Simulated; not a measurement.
**F4Fe: levels of theory**

The task, for F4Fe: compare levels of theory; the runs are relaxing the atoms, batch in weak fields and harmonic vibrations.

Computed with an electronic-structure code (DFT unrestricted wB97X-V, scalar-relativistic (X2C), Gaussian basis x2c-TZVPPall, and further levels as typed in the inputs, unless a step's input says otherwise).

## (1) The starting structure

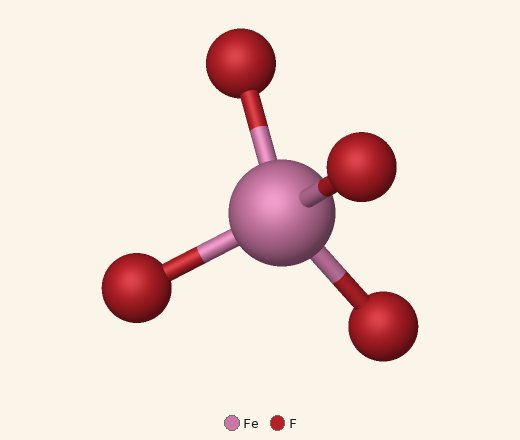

Start, viewed from a chosen angle; iron pink, fluorine red.

As a file:

```xyz
5

Fe   -0.0032   -0.0160   -0.0154
F     1.5747   -0.0022    0.7062
F    -1.5819    0.0201    0.7027
F     0.0042    1.5782   -0.7100
F    -0.0002   -1.5700   -0.7145
```

## (2) Relaxing the atoms: F4Fe

Contents of input.yaml:

```yaml
relax:
  f_tol: 0.001
  max_steps: 200
crystal:
  periodic: [false, false, false]
  atoms:
    - { symbol: Fe, position_ang: [-0.003189, -0.01603, -0.015352] }
    - { symbol: F, position_ang: [1.57473, -0.002167, 0.706203] }
    - { symbol: F, position_ang: [-1.581928, 0.020108, 0.702687] }
    - { symbol: F, position_ang: [0.004222, 1.578179, -0.710034] }
    - { symbol: F, position_ang: [-0.000163, -1.569991, -0.714503] }
magnetization:
  spin_polarized: true
  initial_magnetization: 4
basis:
  gaussian: { orbitals: x2c-TZVPPall }
hamiltonian:
  xc: { name: wB97X-V }
```

Started as:

```sh
$ dft run input.yaml --threads 4 --pin off --max-ram 8192MiB --backend cpu --events-out ev --progress --plain --runs-dir out
```

Log, shortened:

```text
Warning: RAYON_NUM_THREADS=4 ignored (pool sized by the plan → 4); use --threads N
[...]
Functional definition: wB97X-V
[...]
      + integral(e_c_pw_opposite_spin*poly(b97_u_opposite, cos0, cos1)) + vv10(b, c)
1139 factors; their error is unknown
184 factors; integrals over basis functions are off by at most 1.2e-5 eV
[...]
mean field -45506.62546639 eV, -1672.3376403913 hartree, gradient 5.9e-5 eV, S^2 6.039021; 4 other end points of the search recorded, 0 dependent functions left out
[...]
reference -45506.62546449 eV, -1672.3376403212 hartree; 33, 29 occupied and 155, 159 virtual orbitals, 1139 factors
relax step   1: F+E_penalty+E_count = -45506.62546639 eV  Δ(F+E_penalty+E_count) = +0.000e0 eV  max|allowed force component| = 1.032e0 eV/Å  Δτ_max = 0.0000 Å  (87 SCF iters, accepted)
[...]
relax step   5: F+E_penalty+E_count = -45506.73183274 eV  Δ(F+E_penalty+E_count) = -1.803e-5 eV  max|allowed force component| = 1.379e-3 eV/Å  Δτ_max = 0.0009 Å  (38 SCF iters, accepted)
[...]
relax step   6: F+E_penalty+E_count = -45506.73183290 eV  Δ(F+E_penalty+E_count) = -1.517e-7 eV  max|allowed force component| = 7.365e-5 eV/Å  Δτ_max = 0.0001 Å  (41 SCF iters, accepted)
1139 factors; their error is unknown
184 factors; integrals over basis functions are off by at most 1.3e-5 eV
mean field -45506.73183290 eV, -1672.3415492882 hartree, gradient 1.5e-5 eV, S^2 6.030744; 1 other end points of the search recorded, 0 dependent functions left out
[...]
reference -45506.73183097 eV, -1672.3415492175 hartree; 33, 29 occupied and 155, 159 virtual orbitals, 1139 factors
Total energy: -45506.73183097 eV, -1672.3415492175 hartree
Relativity: scalar
Atom 0 at    -0.001265     0.002021    -0.006199 Å, force    -0.000001     0.000002    -0.000017 eV/Å
Atom 1 at     1.590973    -0.004709     0.585646 Å, force    -0.000048     0.000035    -0.000026 eV/Å
Atom 2 at    -1.595735     0.008785     0.579603 Å, force     0.000036    -0.000010    -0.000017 eV/Å
Atom 3 at     0.006589     1.595359    -0.595068 Å, force     0.000029    -0.000074     0.000039 eV/Å
Atom 4 at    -0.006890    -1.591356    -0.594982 Å, force    -0.000016     0.000047     0.000021 eV/Å
Dipole moment:    -0.000000    -0.000000     0.000001 e Å
```

Run time: 74 s. Hardware: 4 threads of Arm Neoverse V2, shared host; peak memory 0.81 GiB.

Step by step:

| step | E - E(step 1) (eV) | largest force component (eV/Å) |
| --- | --- | --- |
| 1 | 0.0000 | 1.0320 |
| 2 | -0.0673 | 0.5247 |
| 3 | -0.1000 | 0.1234 |
| 4 | -0.1063 | 0.0167 |
| 5 | -0.1064 | 0.0014 |
| 6 | -0.1064 | 0.0001 |

Step 1 is the start.

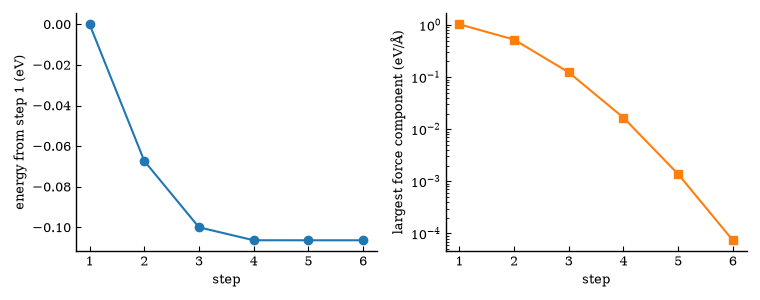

Energy and largest force along the relaxation.

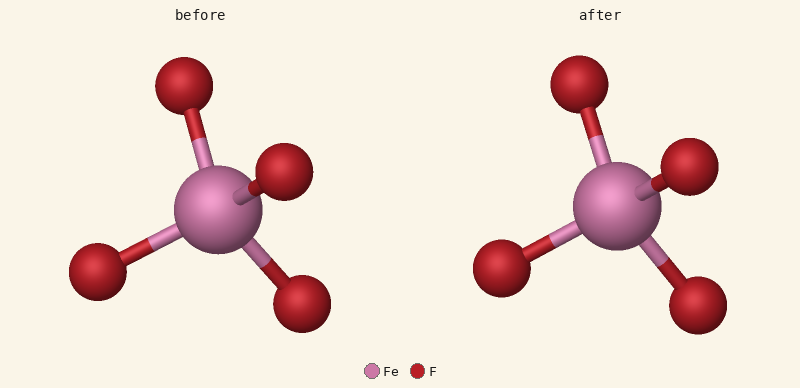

Before and after, at one scale.

Before: Bond lengths: Fe1–F2 1.735 Å, Fe1–F3 1.735 Å, Fe1–F4 1.739 Å, Fe1–F5 1.704 Å. Angles: F2–Fe1–F3 130.9°, F2–Fe1–F4 98.9°, F2–Fe1–F5 100.2°, F3–Fe1–F4 98.6°, F3–Fe1–F5 101.0°, F4–Fe1–F5 132.2°.

After: Bond lengths: Fe1–F2 1.699 Å, Fe1–F3 1.699 Å, Fe1–F4 1.699 Å, Fe1–F5 1.699 Å. Angles: F2–Fe1–F3 139.4°, F2–Fe1–F4 96.9°, F2–Fe1–F5 96.9°, F3–Fe1–F4 96.9°, F3–Fe1–F5 96.9°, F4–Fe1–F5 139.4°.

## (3) Batch in weak fields

It takes final geometries of earlier steps.

Contents of input.yaml:

```yaml
magnetization:
  spin_polarized: true
  initial_magnetization: 4
hamiltonian:
  xc: { name: wB97X-V }
batch:
  members: [f0p.yaml, f0m.yaml, f1p.yaml, f1m.yaml, f2p.yaml, f2m.yaml]
output:
  forces: true
# f0m.yaml, one of 6 members:
crystal:
  periodic: [false, false, false]
  atoms:
    - { symbol: Fe, position_ang: [-0.00126498, 0.00202084, -0.00619919] }
    - { symbol: F, position_ang: [1.59097321, -0.00470897, 0.58564638] }
    - { symbol: F, position_ang: [-1.59573537, 0.00878493, 0.57960317] }
    - { symbol: F, position_ang: [0.00658876, 1.59535858, -0.59506782] }
    - { symbol: F, position_ang: [-0.00688962, -1.59135637, -0.59498155] }
basis:
  gaussian:
    orbitals: x2c-TZVPPall
    point_charges:
      - { charge: 2.500062, position_ang: [59.998734, 0.00202, -0.0062] }
      - { charge: -2.500062, position_ang: [-60.001266, 0.00202, -0.0062] }
```

Log, shortened:

```text
Warning: RAYON_NUM_THREADS=4 ignored (pool sized by the plan → 4); use --threads N
[...]
[... 1 set-up line as earlier in the session ...]
[...]
      + integral(e_c_pw_opposite_spin*poly(b97_u_opposite, cos0, cos1)) + vv10(b, c)
[...]
      + integral(e_c_pw_opposite_spin*poly(b97_u_opposite, cos0, cos1)) + vv10(b, c)
[...]
      + integral(e_c_pw_opposite_spin*poly(b97_u_opposite, cos0, cos1)) + vv10(b, c)
[...]
      + integral(e_c_pw_opposite_spin*poly(b97_u_opposite, cos0, cos1)) + vv10(b, c)
[...]
      + integral(e_c_pw_opposite_spin*poly(b97_u_opposite, cos0, cos1)) + vv10(b, c)
[...]
      + integral(e_c_pw_opposite_spin*poly(b97_u_opposite, cos0, cos1)) + vv10(b, c)
Member 3: Total energy: -45506.73190206 eV, -1672.3415518299 hartree
Member 3: Relativity: scalar
Member 3: Atom 0 at    -0.001265     0.002021    -0.006199 Å, force     0.000007    -0.051767    -0.000006 eV/Å
[...]
Member 5: Atom 2 at    -1.595735     0.008785     0.579603 Å, force    -0.005281     0.000012     0.008833 eV/Å
Member 5: Atom 3 at     0.006589     1.595359    -0.595068 Å, force    -0.000001    -0.005203     0.008757 eV/Å
Member 5: Atom 4 at    -0.006890    -1.591356    -0.594982 Å, force    -0.000003     0.005159     0.008731 eV/Å
Member 5: Dipole moment:    -0.000006    -0.000000    -0.004751 e Å
Member 4: Total energy: -45506.73187167 eV, -1672.3415507131 hartree
Member 4: Relativity: scalar
Member 4: Atom 0 at    -0.001265     0.002021    -0.006199 Å, force     0.000039     0.000019     0.035188 eV/Å
Member 4: Atom 1 at     1.590973    -0.004709     0.585646 Å, force    -0.005198     0.000056    -0.008772 eV/Å
Member 4: Atom 2 at    -1.595735     0.008785     0.579603 Å, force     0.005129    -0.000032    -0.008715 eV/Å
Member 4: Atom 3 at     0.006589     1.595359    -0.595068 Å, force     0.000060     0.005258    -0.008829 eV/Å
Member 4: Atom 4 at    -0.006890    -1.591356    -0.594982 Å, force    -0.000030    -0.005301    -0.008853 eV/Å
Member 4: Dipole moment:     0.000006    -0.000001     0.004755 e Å
```

It took 75 s on 4 threads of Arm Neoverse V2, shared host; peak memory 2.3 GiB.

## (4) Harmonic vibrations

It takes the final geometry of step 3.

Contents of input.yaml:

```yaml
crystal:
  periodic: [false, false, false]
  atoms:
    - { symbol: Fe, position_ang: [-0.00126498, 0.00202084, -0.00619919] }
    - { symbol: F, position_ang: [1.59097321, -0.00470897, 0.58564638] }
    - { symbol: F, position_ang: [-1.59573537, 0.00878493, 0.57960317] }
    - { symbol: F, position_ang: [0.00658876, 1.59535858, -0.59506782] }
    - { symbol: F, position_ang: [-0.00688962, -1.59135637, -0.59498155] }
magnetization:
  spin_polarized: true
  initial_magnetization: 4
basis:
  gaussian: { orbitals: x2c-TZVPPall }
hamiltonian:
  xc: { name: wB97X-V }
phonons: {}
```

Started as:

```sh
$ dft run input.yaml --threads 4 --pin off --max-ram 8192MiB --backend cpu --events-out ev --progress --plain --runs-dir out
```

Log, shortened:

```text
Warning: RAYON_NUM_THREADS=4 ignored (pool sized by the plan → 4); use --threads N
[...]
[... 1 set-up line as earlier in the session ...]
[...]
      + integral(e_c_pw_opposite_spin*poly(b97_u_opposite, cos0, cos1)) + vv10(b, c)
1139 factors; their error is unknown
184 factors; integrals over basis functions are off by at most 1.2e-5 eV
[...]
mean field -45506.73182618 eV, -1672.3415490415 hartree, gradient 4.7e-5 eV, S^2 6.030744; 0 other end points of the search recorded, 0 dependent functions left out
[...]
reference -45506.73182426 eV, -1672.3415489707 hartree; 33, 29 occupied and 155, 159 virtual orbitals, 1139 factors
[...]
1139 factors; their error is unknown
184 factors; integrals over basis functions are off by at most 1.2e-5 eV
mean field -45506.73169257 eV, -1672.3415441312 hartree, gradient 1.3e-6 eV, S^2 6.030744; 0 other end points of the search recorded, 0 dependent functions left out
[...]
184 factors; integrals over basis functions are off by at most 1.2e-5 eV
mean field -45506.73181272 eV, -1672.3415485469 hartree, gradient 2.7e-6 eV, S^2 6.030698; 0 other end points of the search recorded, 0 dependent functions left out
[...]
reference -45506.73181080 eV, -1672.3415484761 hartree; 33, 29 occupied and 155, 159 virtual orbitals, 1139 factors
Total energy: -45506.73182426 eV, -1672.3415489707 hartree
Relativity: scalar
Atom 0 at    -0.001265     0.002021    -0.006199 Å, force    -0.000000    -0.000000    -0.000000 eV/Å
Atom 1 at     1.590973    -0.004709     0.585646 Å, force     0.000049     0.000022     0.000036 eV/Å
Atom 2 at    -1.595735     0.008785     0.579603 Å, force    -0.000049    -0.000022     0.000036 eV/Å
Atom 3 at     0.006589     1.595359    -0.595068 Å, force     0.000023     0.000049    -0.000036 eV/Å
Atom 4 at    -0.006890    -1.591356    -0.594982 Å, force    -0.000023    -0.000049    -0.000036 eV/Å
Dipole moment:    -0.000000     0.000000     0.000000 e Å
Vibrations: 137.22 208.67 281.94 281.95 286.22 677.98 710.95 802.53 802.53 cm⁻¹, zero-point energy 0.259746 eV
```

Run time: 57 s. Hardware: 4 threads of Arm Neoverse V2, shared host; peak memory 0.81 GiB.

Harmonic frequencies from the force constants, with rigid motions projected out (i: imaginary):

```
mode  cm⁻¹  IR (km/mol)
   1   137          0.0
   2   209         45.2
   3   282          4.4
   4   282          4.4
   5   286          0.0
   6   678         62.5
   7   711          0.0
   8   802        245.1
   9   802        245.1
```

## (5) Relaxing the atoms: unrestricted B2PLYP (X2C), Gaussian basis x2c-TZVPPall

Contents of input.yaml:

```yaml
relax:
  f_tol: 0.001
  max_steps: 200
crystal:
  periodic: [false, false, false]
  atoms:
    - { symbol: Fe, position_ang: [-0.003189, -0.01603, -0.015352] }
    - { symbol: F, position_ang: [1.57473, -0.002167, 0.706203] }
    - { symbol: F, position_ang: [-1.581928, 0.020108, 0.702687] }
    - { symbol: F, position_ang: [0.004222, 1.578179, -0.710034] }
    - { symbol: F, position_ang: [-0.000163, -1.569991, -0.714503] }
magnetization:
  spin_polarized: true
  initial_magnetization: 4
basis:
  gaussian: { orbitals: x2c-TZVPPall }
hamiltonian:
  xc: { name: B2PLYP }
```

Started as:

```sh
$ dft run input.yaml --threads 4 --pin off --max-ram 8192MiB --backend cpu --events-out ev --progress --plain --runs-dir out
```

Log, shortened:

```text
Warning: RAYON_NUM_THREADS=4 ignored (pool sized by the plan → 4); use --threads N
[...]
Functional definition: B2PLYP
[...]
1405 factors; integrals over basis functions are off by at most 2.9e-4 eV
[...]
mean field -45488.90524675 eV, -1671.6864343308 hartree, gradient 7.7e-6 eV, S^2 6.139020; 4 other end points of the search recorded, 0 dependent functions left out
9 core orbitals not correlated: weight in the atoms' cores, before any rotation towards them, 1.000 or more for the frozen orbitals, at most 0.000 for the correlated occupied ones
reference -45488.90538231 eV, -1671.6864393123 hartree; 24, 20 occupied and 155, 159 virtual orbitals, 1405 factors
second order -55.86813018 eV of doubles, -0.00000000 eV of singles
[...]
relax step   1: F+E_penalty+E_count = -45503.98964190 eV  Δ(F+E_penalty+E_count) = +0.000e0 eV  max|allowed force component| = 1.111e0 eV/Å  Δτ_max = 0.0000 Å  (178 SCF iters, accepted)
[...]
9 core orbitals not correlated: weight in the atoms' cores, before any rotation towards them, 1.000 or more for the frozen orbitals, at most 0.000 for the correlated occupied ones
reference -45489.01332661 eV, -1671.6904061923 hartree; 24, 20 occupied and 155, 159 virtual orbitals, 1405 factors
second order -55.80208884 eV of doubles, -0.00000000 eV of singles
[...]
Total energy: -45504.07989060 eV, -1672.2440922064 hartree
Relativity: scalar
Atom 0 at    -0.001265     0.002021    -0.006194 Å, force     0.000002     0.000115    -0.000029 eV/Å
Atom 1 at     1.588864    -0.004655     0.605417 Å, force    -0.000582     0.000097    -0.000752 eV/Å
Atom 2 at    -1.593706     0.008842     0.599368 Å, force     0.000570    -0.000070    -0.000739 eV/Å
Atom 3 at     0.006609     1.593228    -0.614988 Å, force     0.000084    -0.000619     0.000793 eV/Å
Atom 4 at    -0.006830    -1.589337    -0.614603 Å, force    -0.000074     0.000476     0.000728 eV/Å
Dipole moment:     0.000001    -0.000003     0.000010 e Å
```

It took 2.2 min on 4 threads of Arm Neoverse V2, shared host; peak memory 1.1 GiB.

Relaxation path:

| step | energy from step 1 (eV) | largest force component (eV/Å) |
| --- | --- | --- |
| 1 | 0.0000 | 1.1106 |
| 2 | -0.0665 | 0.4626 |
| 3 | -0.0838 | 0.0846 |
| 4 | -0.0900 | 0.0331 |
| 5 | -0.0901 | 0.0008 |

Step 1 is the start.

Before: Bond lengths: Fe1–F2 1.735 Å, Fe1–F3 1.735 Å, Fe1–F4 1.739 Å, Fe1–F5 1.704 Å. Angles: F2–Fe1–F3 130.9°, F2–Fe1–F4 98.9°, F2–Fe1–F5 100.2°, F3–Fe1–F4 98.6°, F3–Fe1–F5 101.0°, F4–Fe1–F5 132.2°.

After: Bond lengths: Fe1–F2 1.704 Å, Fe1–F3 1.704 Å, Fe1–F4 1.704 Å, Fe1–F5 1.704 Å. Angles: F2–Fe1–F3 138.1°, F2–Fe1–F4 97.3°, F2–Fe1–F5 97.3°, F3–Fe1–F4 97.3°, F3–Fe1–F5 97.3°, F4–Fe1–F5 138.1°.

## (6) Batch in weak fields

It takes final geometries of earlier steps.

Contents of input.yaml:

```yaml
magnetization:
  spin_polarized: true
  initial_magnetization: 4
hamiltonian:
  xc: { name: B2PLYP }
batch:
  members: [f0p.yaml, f0m.yaml, f1p.yaml, f1m.yaml, f2p.yaml, f2m.yaml]
output:
  forces: true
# f0m.yaml, one of 6 members:
crystal:
  periodic: [false, false, false]
  atoms:
    - { symbol: Fe, position_ang: [-0.00126485, 0.00202091, -0.00619361] }
    - { symbol: F, position_ang: [1.58886403, -0.00465516, 0.6054174] }
    - { symbol: F, position_ang: [-1.59370623, 0.00884232, 0.59936774] }
    - { symbol: F, position_ang: [0.00660901, 1.59322756, -0.61498769] }
    - { symbol: F, position_ang: [-0.00682996, -1.58933663, -0.61460284] }
basis:
  gaussian:
    orbitals: x2c-TZVPPall
    point_charges:
      - { charge: 2.500062, position_ang: [59.998734, 0.00202, -0.0062] }
      - { charge: -2.500062, position_ang: [-60.001266, 0.00202, -0.0062] }
```

Log, shortened:

```text
Warning: RAYON_NUM_THREADS=4 ignored (pool sized by the plan → 4); use --threads N
[...]
[... 1 set-up line as earlier in the session ...]
[...]
Member 3: Total energy: -45504.07983857 eV, -1672.2440902943 hartree
Member 3: Relativity: scalar
Member 3: Atom 0 at    -0.001265     0.002021    -0.006194 Å, force    -0.000003    -0.054688    -0.000054 eV/Å
Member 3: Atom 1 at     1.588864    -0.004655     0.605417 Å, force    -0.000804     0.006234    -0.000827 eV/Å
Member 3: Atom 2 at    -1.593706     0.008842     0.599368 Å, force     0.000667     0.006065    -0.000765 eV/Å
Member 3: Atom 3 at     0.006609     1.593228    -0.614988 Å, force     0.000158     0.020430    -0.004923 eV/Å
Member 3: Atom 4 at    -0.006830    -1.589337    -0.614603 Å, force    -0.000019     0.021968     0.006569 eV/Å
Member 3: Dipole moment:     0.000001    -0.006807     0.000023 e Å
Member 2: Total energy: -45504.07983843 eV, -1672.2440902892 hartree
[...]
Member 5: Atom 2 at    -1.593706     0.008842     0.599368 Å, force    -0.005152    -0.000039     0.007762 eV/Å
Member 5: Atom 3 at     0.006609     1.593228    -0.614988 Å, force     0.000055    -0.006529     0.009297 eV/Å
Member 5: Atom 4 at    -0.006830    -1.589337    -0.614603 Å, force    -0.000052     0.006389     0.009226 eV/Å
Member 5: Dipole moment:    -0.000003    -0.000003    -0.004810 e Å
Member 4: Total energy: -45504.07981865 eV, -1672.2440895624 hartree
Member 4: Relativity: scalar
Member 4: Atom 0 at    -0.001265     0.002021    -0.006194 Å, force     0.000036     0.000096     0.034040 eV/Å
Member 4: Atom 1 at     1.588864    -0.004655     0.605417 Å, force    -0.006515     0.000128    -0.009276 eV/Å
Member 4: Atom 2 at    -1.593706     0.008842     0.599368 Å, force     0.006458    -0.000089    -0.009219 eV/Å
Member 4: Atom 3 at     0.006609     1.593228    -0.614988 Å, force     0.000113     0.005133    -0.007731 eV/Å
Member 4: Atom 4 at    -0.006830    -1.589337    -0.614603 Å, force    -0.000093    -0.005267    -0.007796 eV/Å
Member 4: Dipole moment:     0.000004    -0.000003     0.004829 e Å
```

It took 2.7 min on 4 threads of Arm Neoverse V2, shared host; peak memory 2.6 GiB.

## (7) Harmonic vibrations

It takes the final geometry of step 6.

Contents of input.yaml:

```yaml
crystal:
  periodic: [false, false, false]
  atoms:
    - { symbol: Fe, position_ang: [-0.00126485, 0.00202091, -0.00619361] }
    - { symbol: F, position_ang: [1.58886403, -0.00465516, 0.6054174] }
    - { symbol: F, position_ang: [-1.59370623, 0.00884232, 0.59936774] }
    - { symbol: F, position_ang: [0.00660901, 1.59322756, -0.61498769] }
    - { symbol: F, position_ang: [-0.00682996, -1.58933663, -0.61460284] }
magnetization:
  spin_polarized: true
  initial_magnetization: 4
basis:
  gaussian: { orbitals: x2c-TZVPPall }
hamiltonian:
  xc: { name: B2PLYP }
phonons: {}
```

Started as:

```sh
$ dft run input.yaml --threads 4 --pin off --max-ram 8192MiB --backend cpu --events-out ev --progress --plain --runs-dir out
```

Log, shortened:

```text
Warning: RAYON_NUM_THREADS=4 ignored (pool sized by the plan → 4); use --threads N
[...]
[... 1 set-up line as earlier in the session ...]
[...]
1415 factors; integrals over basis functions are off by at most 2.6e-4 eV
[...]
mean field -45489.01319279 eV, -1671.6904012746 hartree, gradient 6.6e-6 eV, S^2 6.093865; 0 other end points of the search recorded, 0 dependent functions left out
9 core orbitals not correlated: weight in the atoms' cores, before any rotation towards them, 1.000 or more for the frozen orbitals, at most 0.000 for the correlated occupied ones
reference -45489.01332829 eV, -1671.6904062540 hartree; 24, 20 occupied and 155, 159 virtual orbitals, 1415 factors
second order -55.80209506 eV of doubles, -0.00000000 eV of singles
[...]
1415 factors; integrals over basis functions are off by at most 2.6e-4 eV
[...]
reference -45489.01364517 eV, -1671.6904178993 hartree; 24, 20 occupied and 155, 159 virtual orbitals, 1415 factors
second order -55.80061465 eV of doubles, -0.00000000 eV of singles
[...]
1415 factors; integrals over basis functions are off by at most 2.6e-4 eV
mean field -45489.01271853 eV, -1671.6903838456 hartree, gradient 2.3e-6 eV, S^2 6.094526; 0 other end points of the search recorded, 0 dependent functions left out
9 core orbitals not correlated: weight in the atoms' cores, before any rotation towards them, 1.000 or more for the frozen orbitals, at most 0.000 for the correlated occupied ones
reference -45489.01285402 eV, -1671.6903888250 hartree; 24, 20 occupied and 155, 159 virtual orbitals, 1415 factors
second order -55.80353598 eV of doubles, -0.00000000 eV of singles
[...]
1415 factors; integrals over basis functions are off by at most 2.6e-4 eV
mean field -45489.01318104 eV, -1671.6904008427 hartree, gradient 3.1e-6 eV, S^2 6.093869; 0 other end points of the search recorded, 0 dependent functions left out
```

## (8) The log goes on: b2plyp-vib

The log, continued, shortened:

```text
9 core orbitals not correlated: weight in the atoms' cores, before any rotation towards them, 1.000 or more for the frozen orbitals, at most 0.000 for the correlated occupied ones
reference -45489.01331654 eV, -1671.6904058220 hartree; 24, 20 occupied and 155, 159 virtual orbitals, 1415 factors
second order -55.80210050 eV of doubles, -0.00000000 eV of singles
[...]
1415 factors; integrals over basis functions are off by at most 2.6e-4 eV
[...]
mean field -45489.01318480 eV, -1671.6904009807 hartree, gradient 3.1e-6 eV, S^2 6.093863; 0 other end points of the search recorded, 0 dependent functions left out
9 core orbitals not correlated: weight in the atoms' cores, before any rotation towards them, 1.000 or more for the frozen orbitals, at most 0.000 for the correlated occupied ones
[...]
reference -45489.01303061 eV, -1671.6903953146 hartree; 24, 20 occupied and 155, 159 virtual orbitals, 1415 factors
second order -55.80313721 eV of doubles, -0.00000000 eV of singles
[...]
Total energy: -45504.07989395 eV, -1672.2440923297 hartree
Relativity: scalar
Atom 0 at    -0.001265     0.002021    -0.006194 Å, force    -0.000003     0.000098    -0.000031 eV/Å
Atom 1 at     1.588864    -0.004655     0.605417 Å, force    -0.000598     0.000103    -0.000771 eV/Å
Atom 2 at    -1.593706     0.008842     0.599368 Å, force     0.000589    -0.000064    -0.000758 eV/Å
Atom 3 at     0.006609     1.593228    -0.614988 Å, force     0.000085    -0.000637     0.000814 eV/Å
Atom 4 at    -0.006830    -1.589337    -0.614603 Å, force    -0.000073     0.000499     0.000746 eV/Å
Dipole moment:     0.000001    -0.000003     0.000010 e Å
Vibrations: 139.81 198.99 280.01 288.01 288.02 673.74 760.35 790.78 790.78 cm⁻¹, zero-point energy 0.261017 eV
```

Wall time 11 min (4 threads of Arm Neoverse V2, shared host); peak memory 1.1 GiB.

Harmonic frequencies from the force constants, with rigid motions projected out (i: imaginary):

```
mode  cm⁻¹  IR (km/mol)
   1   140          0.0
   2   199         38.6
   3   280          0.0
   4   288          9.1
   5   288          9.1
   6   674         66.6
   7   760          0.0
   8   791        256.0
   9   791        256.0
```

[end of part 1 of 2]
